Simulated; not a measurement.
**Molecular dynamics of C2H7AlBF (part 1 of 4)**

C2H7AlBF, computed with UKS B3LYP-D4/STO-3G.

The run did not end well. One setting was made poor on purpose. It belongs to a series of runs on one base structure; here: dynamics from the last frame of an earlier run.

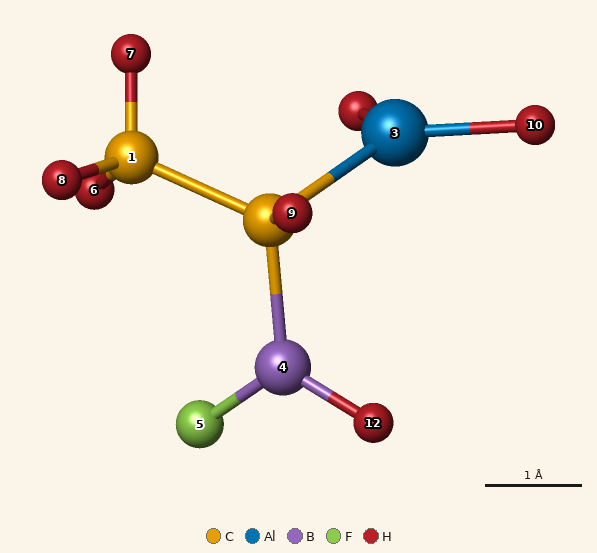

The starting structure (ball-and-stick view, seen at a tilt; atoms are numbered from 1 in the order of the input). Sticks mark near contacts.

Input
```yaml
crystal:
  periodic: [false, false, false]
  atoms:
    - { symbol: C, position_ang: [-1.224859, 0.72035, -0.367509] }
    - { symbol: C, position_ang: [0.057977, -0.249648, -0.374386] }
    - { symbol: Al, position_ang: [0.133115, -1.204919, 1.27781] }
    - { symbol: B, position_ang: [1.449634, 0.418539, -0.628935] }
    - { symbol: F, position_ang: [1.584283, 1.689388, -0.441516] }
    - { symbol: H, position_ang: [-1.021782, 1.592756, 0.23453] }
    - { symbol: H, position_ang: [-2.118634, 0.299479, 0.075917] }
    - { symbol: H, position_ang: [-1.521401, 1.042526, -1.379403] }
    - { symbol: H, position_ang: [-0.018758, -0.933091, -1.203154] }
    - { symbol: H, position_ang: [0.781477, -2.601847, 1.342291] }
    - { symbol: H, position_ang: [-0.07151, -0.378491, 2.47534] }
    - { symbol: H, position_ang: [2.381033, -0.263951, -0.905167] }
magnetization:
  spin_polarized: true
basis:
  gaussian: { orbitals: STO-3G }
hamiltonian:
  xc: b3lyp
  dispersion: d4
md:
  timestep: 2.0
  n_steps: 40
  ensemble: nve_milne
  temperature: 3000.0
  initial_velocities: maxwell_boltzmann
  seed: 965776
```

Command:
```bash
dft run input.yaml --threads 1 --pin off --max-ram 2048MiB --backend cpu --events-out ev --progress --plain --runs-dir out
```

What the program printed
```
Engine: dft, aarch64-unknown-linux-gnu
Functional definition: B3LYP
  parameter a0 = 0.2
  parameter ax = 0.72
  parameter ac = 0.81
  exchange = (1 - a0 - ax)*slater_x + ax*b88_x + a0*exact_x
  correlation = (1 - ac)*vwn_rpa_c + ac*lyp_c
517 factors; integrals over basis functions are off by at most 3.4e-5 eV
mean field evaluation 1: about -12025.5585 eV, gradient 1.5e1 eV
mean field evaluation 2: about -12026.2611 eV, gradient 1.1e1 eV
mean field evaluation 4: about -12027.0093 eV, gradient 3.1e-1 eV
mean field evaluation 8: about -12026.9372 eV, gradient 3.0e-2 eV
mean field -12026.93721429 eV, -441.9817904742 hartree, gradient 3.6e-5 eV, S^2 0.000000; 0 other end points of the search recorded, 0 dependent functions left out
the calculation of the forces begins
reference -12026.93740891 eV, -441.9817976265 hartree; 23, 23 occupied and 13, 13 virtual orbitals, 517 factors
md step     0: t =     0.00 fs  T =  3000.0 K  F+E_penalty+E_count = -12027.30568414 eV  E_kin = 3.877800 eV  conserved = -12023.42788417 eV  (24 SCF iters)
these checks for a lower state are left out or cut short: starts, cluster_reference, orbital_swaps, neighbouring_geometries, increment
517 factors; integrals over basis functions are off by at most 4.2e-5 eV
mean field evaluation 16: about -12025.2321 eV, gradient 1.9e-1 eV
mean field -12025.13510767 eV, -441.9155642775 hartree, gradient 6.7e-6 eV, S^2 0.000000; 0 other end points of the search recorded, 0 dependent functions left out
the calculation of the forces begins
reference -12025.13530511 eV, -441.9155715333 hartree; 23, 23 occupied and 13, 13 virtual orbitals, 517 factors
md step     1: t =     2.00 fs  T =  1991.0 K  F+E_penalty+E_count = -12025.50398730 eV  E_kin = 2.573544 eV  conserved = -12022.93044307 eV  (27 SCF iters, 11 dispersion substeps)
[... from here on the SCF iterations and repeated set-up lines of each step are left out, up to the last step ...]
md step     2: t =     4.00 fs  T =  1806.3 K  F+E_penalty+E_count = -12025.19113267 eV  E_kin = 2.334770 eV  conserved = -12022.85636246 eV  (27 SCF iters, 11 dispersion substeps)
md step     3: t =     6.00 fs  T =  1278.6 K  F+E_penalty+E_count = -12024.99768851 eV  E_kin = 1.652663 eV  conserved = -12023.34502553 eV  (27 SCF iters, 11 dispersion substeps)
md step     4: t =     8.00 fs  T =   857.6 K  F+E_penalty+E_count = -12023.92692002 eV  E_kin = 1.108593 eV  conserved = -12022.81832711 eV  (27 SCF iters, 11 dispersion substeps)
md step     5: t =    10.00 fs  T =  2505.4 K  F+E_penalty+E_count = -12025.02731898 eV  E_kin = 3.238501 eV  conserved = -12021.78881836 eV  (27 SCF iters, 11 dispersion substeps)
md step     6: t =    12.00 fs  T =  2355.1 K  F+E_penalty+E_count = -12026.21026198 eV  E_kin = 3.044160 eV  conserved = -12023.16610183 eV  (27 SCF iters, 11 dispersion substeps)
md step     7: t =    14.00 fs  T =  2232.2 K  F+E_penalty+E_count = -12025.08521612 eV  E_kin = 2.885340 eV  conserved = -12022.19987584 eV  (28 SCF iters, 11 dispersion substeps)
md step     8: t =    16.00 fs  T =  2194.8 K  F+E_penalty+E_count = -12025.27227550 eV  E_kin = 2.837035 eV  conserved = -12022.43524090 eV  (26 SCF iters, 11 dispersion substeps)
md step     9: t =    18.00 fs  T =  1997.3 K  F+E_penalty+E_count = -12023.89449387 eV  E_kin = 2.581750 eV  conserved = -12021.31274424 eV  (26 SCF iters, 11 dispersion substeps)
md step    10: t =    20.00 fs  T = 13589.7 K  F+E_penalty+E_count = -12022.68131591 eV  E_kin = 17.566001 eV  conserved = -12005.11531529 eV  (33 SCF iters, 11 dispersion substeps)
md step    11: t =    22.00 fs  T =  2871.3 K  F+E_penalty+E_count = -12023.32410435 eV  E_kin = 3.711483 eV  conserved = -12019.61262144 eV  (28 SCF iters, 39 dispersion substeps)
md step    12: t =    24.00 fs  T =  1285.3 K  F+E_penalty+E_count = -12020.95971117 eV  E_kin = 1.661441 eV  conserved = -12019.29827025 eV  (35 SCF iters, 39 dispersion substeps)
md step    13: t =    26.00 fs  T =  2902.3 K  F+E_penalty+E_count = -12019.81671948 eV  E_kin = 3.751525 eV  conserved = -12016.06519425 eV  (108 SCF iters, 39 dispersion substeps)
md step    14: t =    28.00 fs  T =  8347.5 K  F+E_penalty+E_count = -12023.98936032 eV  E_kin = 10.790013 eV  conserved = -12013.19934710 eV  (33 SCF iters, 39 dispersion substeps)
md step    15: t =    30.00 fs  T =  2979.5 K  F+E_penalty+E_count = -12025.45372874 eV  E_kin = 3.851272 eV  conserved = -12021.60245671 eV  (26 SCF iters, 39 dispersion substeps)
md step    16: t =    32.00 fs  T =  2527.3 K  F+E_penalty+E_count = -12025.90109753 eV  E_kin = 3.266725 eV  conserved = -12022.63437294 eV  (27 SCF iters, 39 dispersion substeps)
md step    17: t =    34.00 fs  T = 425104.8 K  F+E_penalty+E_count = -11932.08735758 eV  E_kin = 549.490462 eV  conserved = -11382.59689582 eV  (31 SCF iters, 39 dispersion substeps)
md step    18: t =    36.00 fs  T = 11689215.6 K  F+E_penalty+E_count = -12008.67889112 eV  E_kin = 15109.479988 eV  conserved = 3100.80109680 eV  (171 SCF iters, 131 dispersion substeps)
md step    19: t =    38.00 fs  T = 1081157.6 K  F+E_penalty+E_count = -12005.71104304 eV  E_kin = 1397.504251 eV  conserved = -10608.20679183 eV  (169 SCF iters, 263 dispersion substeps)
md step    20: t =    40.00 fs  T = 8019071.7 K  F+E_penalty+E_count = -12005.34566387 eV  E_kin = 10365.452023 eV  conserved = -1639.46796938 eV  (904 SCF iters, 263 dispersion substeps)
md step    21: t =    42.00 fs  T = 8098895.2 K  F+E_penalty+E_count = -12004.87465562 eV  E_kin = 10468.631879 eV  conserved = -1535.81710489 eV  (543 SCF iters, 263 dispersion substeps)
md step    22: t =    44.00 fs  T = 1290024.7 K  F+E_penalty+E_count = -12004.05474811 eV  E_kin = 1667.485946 eV  conserved = -10336.14312999 eV  (558 SCF iters, 263 dispersion substeps)
md step    23: t =    46.00 fs  T = 8019437.6 K  F+E_penalty+E_count = -12004.57535267 eV  E_kin = 10365.924988 eV  conserved = -1638.22469256 eV  (621 SCF iters, 263 dispersion substeps)
md step    24: t =    48.00 fs  T = 8098544.9 K  F+E_penalty+E_count = -12004.41419477 eV  E_kin = 10468.178998 eV  conserved = -1535.80952457 eV  (255 SCF iters, 263 dispersion substeps)
md step    25: t =    50.00 fs  T = 1287546.8 K  F+E_penalty+E_count = -12004.53012214 eV  E_kin = 1664.282939 eV  conserved = -10339.82151137 eV  (297 SCF iters, 263 dispersion substeps)
md step    26: t =    52.00 fs  T = 8019445.8 K  F+E_penalty+E_count = -11995.25842903 eV  E_kin = 10365.935573 eV  conserved = -1628.89718445 eV  (263 SCF iters, 263 dispersion substeps)
md step    27: t =    54.00 fs  T = 8239545.0 K  F+E_penalty+E_count = -11999.69300801 eV  E_kin = 10650.435734 eV  conserved = -1348.83160196 eV  (235 SCF iters, 263 dispersion substeps)
md step    28: t =    56.00 fs  T = 1296577.0 K  F+E_penalty+E_count = -11999.91512893 eV  E_kin = 1675.955381 eV  conserved = -10323.53407631 eV  (219 SCF iters, 263 dispersion substeps)
md step    29: t =    58.00 fs  T = 8100599.1 K  F+E_penalty+E_count = -11998.88430138 eV  E_kin = 10470.834364 eV  conserved = -1527.62426571 eV  (191 SCF iters, 263 dispersion substeps)
md step    30: t =    60.00 fs  T = 8190716.8 K  F+E_penalty+E_count = -11998.82445268 eV  E_kin = 10587.320411 eV  conserved = -1411.07836932 eV  (151 SCF iters, 263 dispersion substeps)
md step    31: t =    62.00 fs  T = 1300344.7 K  F+E_penalty+E_count = -11999.26622215 eV  E_kin = 1680.825487 eV  conserved = -10318.01506309 eV  (165 SCF iters, 263 dispersion substeps)
md step    32: t =    64.00 fs  T = 8099947.4 K  F+E_penalty+E_count = -11998.95630997 eV  E_kin = 10469.991944 eV  conserved = -1528.53869387 eV  (170 SCF iters, 263 dispersion substeps)
md step    33: t =    66.00 fs  T = 8190460.5 K  F+E_penalty+E_count = -11998.98245976 eV  E_kin = 10586.989185 eV  conserved = -1411.56760299 eV  (165 SCF iters, 185 dispersion substeps)
md step    34: t =    68.00 fs  T = 1300415.9 K  F+E_penalty+E_count = -11998.92112717 eV  E_kin = 1680.917600 eV  conserved = -10317.57785515 eV  (238 SCF iters, 185 dispersion substeps)
md step    35: t =    70.00 fs  T = 8100507.7 K  F+E_penalty+E_count = -11999.40629077 eV  E_kin = 10470.716229 eV  conserved = -1528.26438976 eV  (194 SCF iters, 185 dispersion substeps)
md step    36: t =    72.00 fs  T = 8191099.7 K  F+E_penalty+E_count = -11999.77308708 eV  E_kin = 10587.815405 eV  conserved = -1411.53201002 eV  (263 SCF iters, 185 dispersion substeps)
md step    37: t =    74.00 fs  T = 1302034.7 K  F+E_penalty+E_count = -12002.14998858 eV  E_kin = 1683.010015 eV  conserved = -10318.71430118 eV  (264 SCF iters, 185 dispersion substeps)
md step    38: t =    76.00 fs  T = 8101199.6 K  F+E_penalty+E_count = -11997.98225180 eV  E_kin = 10471.610570 eV  conserved = -1525.94600966 eV  (271 SCF iters, 185 dispersion substeps)
these checks for a lower state are left out or cut short: starts, cluster_reference, orbital_swaps, neighbouring_geometries, increment
478 factors; integrals over basis functions are off by at most 5.3e-5 eV
mean field evaluation 1248: about -11998.6350 eV, gradient 3.2e-7 eV
mean field -11998.63497534 eV, -440.9417023768 hartree, gradient 2.9e-10 eV, S^2 3.807464; 0 other end points of the search recorded, 0 dependent functions left out
the calculation of the forces begins
reference -11998.63542641 eV, -440.9417189533 hartree; 23, 23 occupied and 13, 13 virtual orbitals, 478 factors
md step    39: t =    78.00 fs  T = 8231993.9 K  F+E_penalty+E_count = -11998.82557803 eV  E_kin = 10640.675201 eV  conserved = -1357.72470541 eV  (248 SCF iters, 185 dispersion substeps)
these checks for a lower state are left out or cut short: starts, cluster_reference, orbital_swaps, neighbouring_geometries, increment
478 factors; integrals over basis functions are off by at most 4.4e-5 eV
mean field evaluation 1280: about -11998.5208 eV, gradient 2.9e-10 eV
mean field -11998.52082905 eV, -440.9375075782 hartree, gradient 2.9e-10 eV, S^2 3.899649; 0 other end points of the search recorded, 0 dependent functions left out
the calculation of the forces begins
reference -11998.52128025 eV, -440.9375241595 hartree; 23, 23 occupied and 13, 13 virtual orbitals, 478 factors
478 factors; integrals over basis functions are off by at most 4.4e-5 eV
mean field evaluation 1312: about -11995.8823 eV, gradient 1.8e1 eV
mean field evaluation 1344: about -11998.2342 eV, gradient 2.6e-4 eV
mean field evaluation 1376: about -11998.5206 eV, gradient 2.1e-4 eV
mean field evaluation 1408: about -11998.5209 eV, gradient 5.0e-4 eV
mean field evaluation 1440: about -11997.7238 eV, gradient 3.6e-1 eV
mean field evaluation 1472: about -11997.6455 eV, gradient 1.0e-3 eV
mean field evaluation 1504: about -11998.0069 eV, gradient 2.2e-1 eV
mean field evaluation 1536: about -11998.5212 eV, gradient 1.3e-3 eV
mean field evaluation 1568: about -11998.5208 eV, gradient 2.0e-4 eV
mean field evaluation 1600: about -11998.2342 eV, gradient 1.7e-2 eV
mean field evaluation 1632: about -11997.8791 eV, gradient 3.7e-1 eV
```

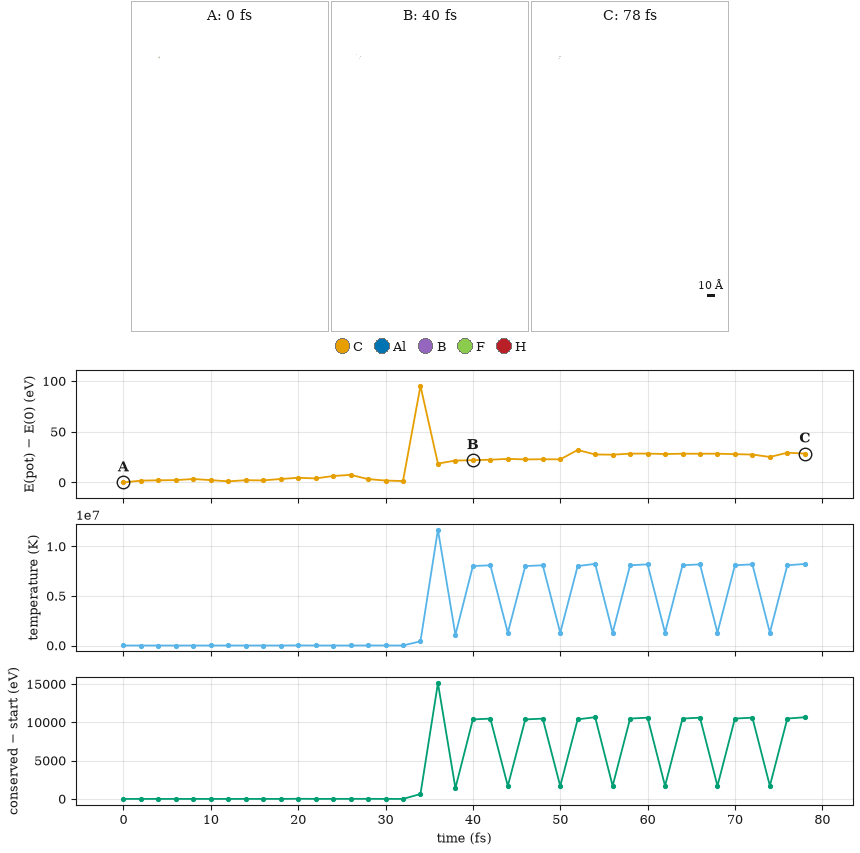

Frames of the molecular dynamics (ball-and-stick, seen at a tilt) above the curves, on which the letters mark them. The trajectory kept here has 40 frames over 78 fs. The temperature starts at 3000 K, ranges from 858 to 11689216 K and averages 6073920 K over the second half. The potential energy ends 28.480 eV above its first value. The conserved quantity stays within 15000 eV. After an unweighted best fit of the last frame on the first, the root-mean-square displacement is 134.56 Å, and H8 has moved furthest (443.28 Å).

The B3LYP-D4/STO-3G dynamics run behind this (12 atoms in its input) was stopped at its time limit after 14 min of wall time on one thread of Arm Neoverse V1, with a peak memory of 0.16 GiB. The host was shared, so the time is rough. The program was a development build.
